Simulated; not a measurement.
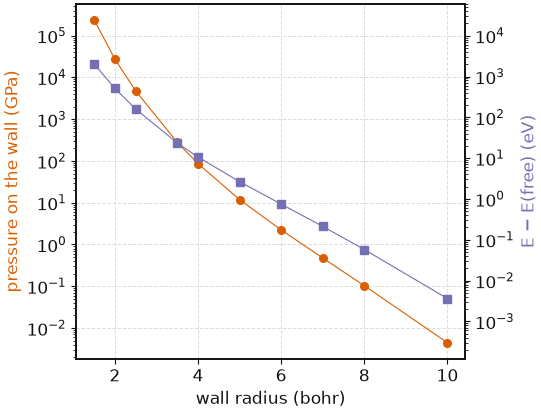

System: Cf⁺ (Z = 98, 97 electrons), configuration [Rn] 5f10 7s1 (high spin). It is put inside a hard spherical wall of varying radius. Level of theory: scalar-relativistic Kohn-Sham, LDA (Slater exchange, VWN5 correlation), spin-polarised, spherical densities, finite nucleus. Computed with the in-house radial solver. The plot shows the pressure on the wall (left axis) and the energy above the free species (right axis).

Read the pressure and the energy cost of confinement.

Answer. The pressure grows from 0.0044 GPa at 10 bohr through 12 GPa at 5 bohr to 240000 GPa at 1.5 bohr, and the energy above the free species from 0.00362 eV through 2.65 eV to 2036 eV. The pressure is −dE/dV with V = 4πR³/3.

Time and hardware: 11 timed runs behind this took 0.29 to 0.37 s of wall time each (median 0.33 s), on one thread (processor not recorded).
